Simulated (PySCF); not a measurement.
**CSe (SMILES [C][Se]) at FCI/STO-6G**

What is the vertical singlet–triplet gap of CSe at FCI/STO-6G? 

The calculation is run with PySCF 2.14.0.

15 further runs of the same task are left out: 6 that didn't finish, 9 set aside as unsound or not needed.

## (1) Starting point

CSe: 2 atoms, total charge 0, spin state singlet. SMILES: `[C][Se]`. Geometry: relaxed at PBE0-D4/def2-TZVP.

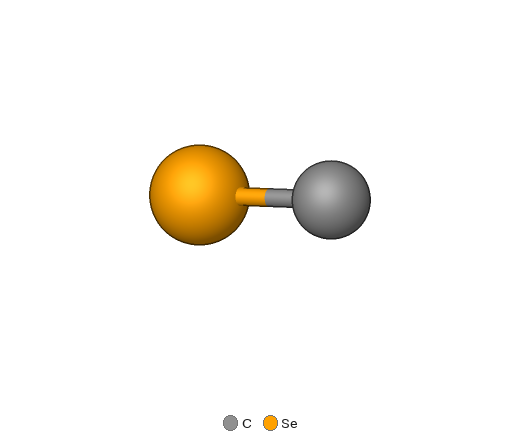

Viewed from a chosen angle; carbon grey, selenium orange.

## (2) A single-point energy at FCI/STO-6G

File job.py:

```python
from pyscf import gto, scf, mcscf
from pyscf import fci

system = gto.M(
    atom=[
    ('C', (0.000000, 0.000000, -0.008520)),
    ('Se', (-0.000000, -0.000000, 1.662780)),
],
    max_memory=1860,
    spin=0,
    verbose=3,
    basis='sto-6g',
)

myscf = scf.RHF(system)
myscf.conv_tol = 1e-10
myscf.kernel()
if not myscf.converged:
    myscf = myscf.newton().run(myscf.mo_coeff, myscf.mo_occ)

cas = mcscf.CASCI(myscf, myscf.mo_coeff.shape[-1] - 10, (system.nelec[0] - 10, system.nelec[1] - 10))  # full CI above the frozen core
cas.fcisolver = fci.direct_spin0.FCI(system)  # even spin states alone
cas.kernel()
print('<S^2> = %.4f' % cas.fcisolver.spin_square(cas.ci, cas.ncas, cas.nelecas)[0])
e_tot = cas.e_tot
print('Final energy', e_tot)
```

Run with:

```bash
$ OMP_NUM_THREADS=1 python job.py
```

Log:

```text
converged SCF energy = -2425.33896802459
CASCI E = -2425.46656143447  E(CI) = -154.289621388029  S^2 = 0.0000000
<S^2> = 0.0000
Final energy -2425.4665614344685
```

Run time: 2.5 s. Hardware: 1 thread of Arm Neoverse V1, shared host; peak memory 0.13 GiB.

## (3) The triplet, same level

File job.py:

```python
from pyscf import gto, mcscf

mol = gto.Mole()
mol.atom = [
    ('C', (0.000000, 0.000000, -0.008520)),
    ('Se', (-0.000000, -0.000000, 1.662780)),
]
mol.basis = 'sto-6g'
mol.max_memory = 1860
mol.verbose = 4
mol.spin = 2
mol.build()

myscf = mol.ROHF()
myscf.conv_tol = 1e-10
myscf.kernel()
if not myscf.converged:
    myscf = myscf.newton().run(myscf.mo_coeff, myscf.mo_occ)

cas = mcscf.CASCI(myscf, myscf.mo_coeff.shape[-1] - 10, (mol.nelec[0] - 10, mol.nelec[1] - 10))  # full CI above the frozen core
cas.fix_spin_(ss=2.0)
cas.kernel()
e_tot = cas.e_tot
print('Final energy', e_tot)
```

Run with:

```bash
$ OMP_NUM_THREADS=1 python job.py
```

Log:

```text
PySCF version 2.14.0

[INPUT] num. atoms = 2
[INPUT] num. electrons = 40
[INPUT] charge = 0
[INPUT] spin (= nelec alpha-beta = 2S) = 2
[INPUT] symmetry False subgroup None
[INPUT] Mole.unit = angstrom
[INPUT] Symbol           X                Y                Z      unit          X                Y                Z       unit  Magmom
[INPUT]  1 C      0.000000000000   0.000000000000  -0.008520000000 AA    0.000000000000   0.000000000000  -0.016100466581 Bohr   0.0
[INPUT]  2 Se     0.000000000000   0.000000000000   1.662780000000 AA    0.000000000000   0.000000000000   3.142198805404 Bohr   0.0

nuclear repulsion = 64.5917256193861
number of shells = 11
number of NR pGTOs = 138
number of NR cGTOs = 23
basis = sto-6g
ecp = {}

******** <class 'pyscf.scf.rohf.ROHF'> ********
method = ROHF
initial guess = minao
damping factor = 0
level_shift factor = 0
DIIS = <class 'pyscf.scf.diis.CDIIS'>
diis_start_cycle = 1
diis_space = 8
diis_damp = 0
SCF conv_tol = 1e-10
SCF conv_tol_grad = None
SCF max_cycles = 50
direct_scf = True
direct_scf_tol = 1e-13
num. doubly occ = 19  num. singly occ = 2
Set gradient conv threshold to 1e-05
init E= -2422.52249251088

WARN: HOMO -0.0826164449323629 >= LUMO -0.0826164449323554

cycle= 1 E= -2425.15026975048  delta_E= -2.63  |g|= 0.421  |ddm|= 1.77
  HOMO = -0.101741567770622  LUMO = 0.109852996266124  gap/eV = 5.75778
cycle= 2 E= -2425.05487957196  delta_E= 0.0954  |g|= 0.573  |ddm|= 1.28
  HOMO = -0.00760471402721286  LUMO = 0.2041811128382  gap/eV = 5.76299
cycle= 3 E= -2425.25879687291  delta_E= -0.204  |g|= 0.0712  |ddm|= 0.783
  HOMO = 0.0140041960655626  LUMO = 0.209369383274248  gap/eV = 5.31616
cycle= 4 E= -2425.26760324786  delta_E= -0.00881  |g|= 0.0506  |ddm|= 0.248
  HOMO = -0.00417728783014559  LUMO = 0.198855458299295  gap/eV = 5.52480
cycle= 5 E= -2425.27025041531  delta_E= -0.00265  |g|= 0.012  |ddm|= 0.123
  HOMO = -0.000579124006711562  LUMO = 0.198431322797971  gap/eV = 5.41535
cycle= 6 E= -2425.27056211261  delta_E= -0.000312  |g|= 0.00739  |ddm|= 0.0352
  HOMO = 0.00177721208582082  LUMO = 0.197555419456926  gap/eV = 5.32740
cycle= 7 E= -2425.27070873662  delta_E= -0.000147  |g|= 0.00194  |ddm|= 0.0405
  HOMO = 0.00143102815939178  LUMO = 0.197086546505468  gap/eV = 5.32406
cycle= 8 E= -2425.27071838225  delta_E= -9.65e-06  |g|= 0.00131  |ddm|= 0.0148
  HOMO = 0.00202935173837504  LUMO = 0.197376038626357  gap/eV = 5.31565
cycle= 9 E= -2425.27072027708  delta_E= -1.89e-06  |g|= 0.000189  |ddm|= 0.0053
  HOMO = 0.00205095509704223  LUMO = 0.197359735300207  gap/eV = 5.31462
cycle= 10 E= -2425.27072034357  delta_E= -6.65e-08  |g|= 9.98e-05  |ddm|= 0.00171
  HOMO = 0.00204640480036833  LUMO = 0.197368781991113  gap/eV = 5.31499
cycle= 11 E= -2425.27072037187  delta_E= -2.83e-08  |g|= 1.57e-05  |ddm|= 0.000502
  HOMO = 0.00204752169582889  LUMO = 0.197370352011701  gap/eV = 5.31500
cycle= 12 E= -2425.27072037251  delta_E= -6.34e-10  |g|= 2.47e-07  |ddm|= 8.85e-05
  HOMO = 0.0020474903815495  LUMO = 0.197370383317454  gap/eV = 5.31501
cycle= 13 E= -2425.27072037251  delta_E=    0  |g|= 2.44e-08  |ddm|= 9.76e-07
  HOMO = 0.00204748178627112  LUMO = 0.197370378118957  gap/eV = 5.31501
Extra cycle  E= -2425.27072037251  delta_E= -1.36e-12  |g|= 8.04e-09  |ddm|= 6.39e-08
converged SCF energy = -2425.27072037251

******** <class 'pyscf.mcscf.casci.CASCI'> ********
CAS (11e+9e, 13o), ncore = 10, nvir = 0
natorb = False
canonicalization = True
sorting_mo_energy = False
******** <class 'pyscf.fci.addons.SpinPenaltyFCISolver'> ********
max. cycles = 200
conv_tol = 1e-08
davidson only = True
linear dependence = 1e-12
level shift = 0.001
max iter space = 12
nroots = 1
pspace_size = 400
spin = None
Density matrix diagonal elements [1.99981266 1.99997158 1.99998441 1.99999783 1.99998906 1.98363921
 1.97394298 1.97990711 1.83311187 1.00574295 1.01841243 0.17411853
 0.03136937]
CASCI converged
CASCI E = -2425.36827200071  E(CI) = -154.191646039748  S^2 = 2.0000000
Final energy -2425.368272000708
```

Run time: 2.8 s. Hardware: 1 thread of Arm Neoverse V1, shared host; peak memory 0.13 GiB.

## (4) What came out

Level: FCI/STO-6G, 10 core orbitals frozen.

| quantity | value |
| --- | --- |
| singlet: total energy | -2425.46656 Eh |
| singlet: dipole moment (Hartree–Fock density) | 0.15 D |
| singlet: HOMO energy (Hartree–Fock orbitals) | -9.28 eV |
| singlet: LUMO energy (Hartree–Fock orbitals) | 5.38 eV |
| singlet: HOMO–LUMO gap (Hartree–Fock orbitals) | 14.66 eV |
| singlet: correlation energy (10 core orbitals frozen) | -127.6 mEh |
| triplet: total energy | -2425.36827 Eh |
| triplet: dipole moment (Hartree–Fock density) | 1.59 D |
| triplet: correlation energy (10 core orbitals frozen) | -97.6 mEh |
| vertical energy of the triplet above the singlet | 2.675 eV |

At this shape the triplet lies 2.67 eV (258 kJ/mol) above the singlet. In a minimal basis such a difference can be off by several eV, whatever the method.
